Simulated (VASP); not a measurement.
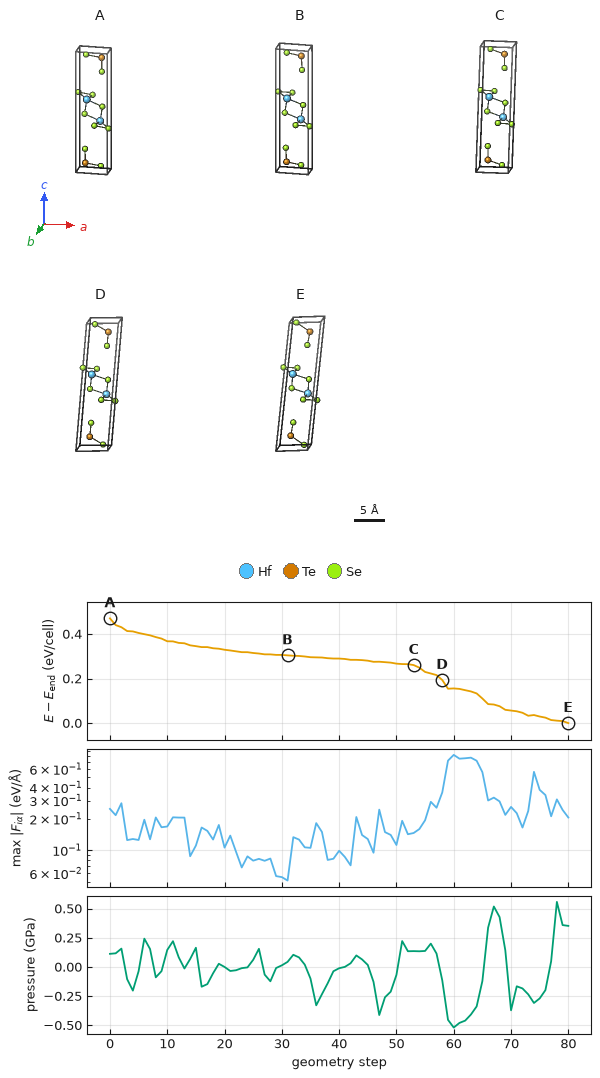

Frames of a relaxation of crystalline HfTeSe5 (a generated structure, set up in P2_1/m), marked on the history of the run. A ball-and-stick model of the cell of the calculation, seen from a free direction.

The run lets cell and atoms move.

Computed with Kohn-Sham DFT of a periodic cell, PBE, VASP PAW PBE potentials, recommended (VASP 6.6.1).

Input file:
```
SYSTEM = HfTeSe5
PREC = Accurate
ENCUT = 520
EDIFF = 1E-6
ISMEAR = 0
SIGMA = 0.1
LREAL = .False.
LASPH = .True.
NELM = 120
ALGO = Normal
ISIF = 3
LWAVE = .False.
LCHARG = .False.
GGA = PE
IBRION = 2
NSW = 90
EDIFFG = -0.01
KPAR = 4
```

Launched with:
```bash
cat potpaw_PBE.64/Hf_pv/POTCAR potpaw_PBE.64/Te/POTCAR potpaw_PBE.64/Se/POTCAR > POTCAR
mpirun -np 4 vasp_std > vasp.out
```

Describe the path.

Answer. The run was cut off at its time limit before the relaxation converged, so the last structure is only a point on the way. After 80 geometry steps the energy has fallen by 0.470 eV per cell of the calculation. Largest force component: 0.25 eV/Å at the start, 0.21 eV/Å at the end. Pressure: 0.11 GPa at the start and 0.35 GPa at the end. The largest moves relative to the cell, 1.12 Å, are those of Te and Se atoms. Largest moves by element: Se 1.12 Å, Te 1.11 Å, Hf 0.33 Å. The volume changes by +4.1 %, with a 5.364 → 5.407 Å (+0.8 %), b 3.775 → 3.692 Å (−2.2 %), c 21.062 → 22.622 Å (+7.4 %), β 91.3° → 79.3°. Near-neighbour distances that change, for instance: Se–Se 3.931 → 2.683 Å, Se–Te 2.709 → 3.648 Å, Se–Te 3.283 → 4.053 Å, Se–Te 2.444 → 2.400 Å. New bonds form, among them: Se–Se (3.93 → 2.68 Å). Bonds break, among them: Se–Te (2.71 → 3.65 Å). Bond angles that change, for instance: Se–Te–Se 99.4° → 111.9°, Hf–Se–Hf 88.2° → 85.5°, Hf–Se–Hf 137.3° → 139.3°. The space group stays P2_1/m (No. 11). From step 0 to 31: Se atoms move most (0.24 Å), volume +3.3 %, energy −0.166 eV per cell of the calculation. From step 31 to 53: Te atoms move most (0.29 Å), volume +0.8 %, energy −43.5 meV per cell of the calculation. From step 53 to 58: Se atoms move most (0.46 Å), energy −67.2 meV per cell of the calculation. From step 58 to 80: Se atoms move most (0.29 Å), energy −0.193 eV per cell of the calculation.

```json
{"step": "0", "E − E(0), meV/atom": "0.00", "largest force component, eV/Å": "0.2493", "pressure, GPa": "0.11", "volume, Å³/atom": "30.455"}
{"step": "1", "E − E(0), meV/atom": "-2.16", "largest force component, eV/Å": "0.2169", "pressure, GPa": "0.12", "volume, Å³/atom": "30.548"}
{"step": "2", "E − E(0), meV/atom": "-2.84", "largest force component, eV/Å": "0.2826", "pressure, GPa": "0.16", "volume, Å³/atom": "30.635"}
{"step": "3", "E − E(0), meV/atom": "-4.07", "largest force component, eV/Å": "0.1251", "pressure, GPa": "-0.11", "volume, Å³/atom": "30.800"}
{"step": "4", "E − E(0), meV/atom": "-4.19", "largest force component, eV/Å": "0.1281", "pressure, GPa": "-0.20", "volume, Å³/atom": "30.869"}
{"step": "5", "E − E(0), meV/atom": "-4.69", "largest force component, eV/Å": "0.1254", "pressure, GPa": "-0.04", "volume, Å³/atom": "30.777"}
{"step": "6", "E − E(0), meV/atom": "-5.08", "largest force component, eV/Å": "0.1962", "pressure, GPa": "0.24", "volume, Å³/atom": "30.632"}
{"step": "7", "E − E(0), meV/atom": "-5.45", "largest force component, eV/Å": "0.1273", "pressure, GPa": "0.15", "volume, Å³/atom": "30.649"}
{"step": "8", "E − E(0), meV/atom": "-6.01", "largest force component, eV/Å": "0.2064", "pressure, GPa": "-0.09", "volume, Å³/atom": "30.697"}
{"step": "9", "E − E(0), meV/atom": "-6.49", "largest force component, eV/Å": "0.1661", "pressure, GPa": "-0.04", "volume, Å³/atom": "30.679"}
{"step": "10", "E − E(0), meV/atom": "-7.35", "largest force component, eV/Å": "0.1689", "pressure, GPa": "0.15", "volume, Å³/atom": "30.624"}
{"step": "14", "E − E(0), meV/atom": "-8.66", "largest force component, eV/Å": "0.0876", "pressure, GPa": "0.07", "volume, Å³/atom": "30.900"}
{"step": "17", "E − E(0), meV/atom": "-9.22", "largest force component, eV/Å": "0.1534", "pressure, GPa": "-0.15", "volume, Å³/atom": "31.148"}
{"step": "21", "E − E(0), meV/atom": "-10.30", "largest force component, eV/Å": "0.1382", "pressure, GPa": "-0.03", "volume, Å³/atom": "31.248"}
{"step": "25", "E − E(0), meV/atom": "-11.11", "largest force component, eV/Å": "0.0794", "pressure, GPa": "0.06", "volume, Å³/atom": "31.223"}
{"step": "28", "E − E(0), meV/atom": "-11.55", "largest force component, eV/Å": "0.0832", "pressure, GPa": "-0.12", "volume, Å³/atom": "31.398"}
{"step": "32", "E − E(0), meV/atom": "-12.00", "largest force component, eV/Å": "0.1335", "pressure, GPa": "0.10", "volume, Å³/atom": "31.506"}
{"step": "36", "E − E(0), meV/atom": "-12.52", "largest force component, eV/Å": "0.1821", "pressure, GPa": "-0.33", "volume, Å³/atom": "31.970"}
{"step": "39", "E − E(0), meV/atom": "-12.89", "largest force component, eV/Å": "0.0828", "pressure, GPa": "-0.04", "volume, Å³/atom": "31.850"}
{"step": "43", "E − E(0), meV/atom": "-13.31", "largest force component, eV/Å": "0.2084", "pressure, GPa": "0.10", "volume, Å³/atom": "31.764"}
{"step": "47", "E − E(0), meV/atom": "-13.91", "largest force component, eV/Å": "0.2453", "pressure, GPa": "-0.41", "volume, Å³/atom": "31.931"}
{"step": "51", "E − E(0), meV/atom": "-14.66", "largest force component, eV/Å": "0.1916", "pressure, GPa": "0.22", "volume, Å³/atom": "31.658"}
{"step": "54", "E − E(0), meV/atom": "-15.82", "largest force component, eV/Å": "0.1597", "pressure, GPa": "0.13", "volume, Å³/atom": "31.692"}
{"step": "58", "E − E(0), meV/atom": "-19.78", "largest force component, eV/Å": "0.3590", "pressure, GPa": "-0.12", "volume, Å³/atom": "31.722"}
{"step": "62", "E − E(0), meV/atom": "-23.04", "largest force component, eV/Å": "0.7635", "pressure, GPa": "-0.46", "volume, Å³/atom": "31.893"}
{"step": "65", "E − E(0), meV/atom": "-25.71", "largest force component, eV/Å": "0.5614", "pressure, GPa": "-0.12", "volume, Å³/atom": "31.823"}
{"step": "69", "E − E(0), meV/atom": "-29.34", "largest force component, eV/Å": "0.2184", "pressure, GPa": "0.14", "volume, Å³/atom": "31.914"}
{"step": "73", "E − E(0), meV/atom": "-31.24", "largest force component, eV/Å": "0.2379", "pressure, GPa": "-0.24", "volume, Å³/atom": "32.078"}
{"step": "76", "E − E(0), meV/atom": "-31.84", "largest force component, eV/Å": "0.3386", "pressure, GPa": "-0.20", "volume, Å³/atom": "31.987"}
{"step": "80", "E − E(0), meV/atom": "-33.59", "largest force component, eV/Å": "0.2061", "pressure, GPa": "0.35", "volume, Å³/atom": "31.694"}
```

Limits of the set-up: layers or molecules are held without a dispersion correction, so their spacing is unreliable.

Time and hardware: the PBE cell relaxation behind this (14 atoms in its input) was stopped at its time limit after 91 min of wall time on 4 MPI ranks of Intel Xeon 6975P-C (Granite Rapids). The host was shared with other jobs, which can slow a run.
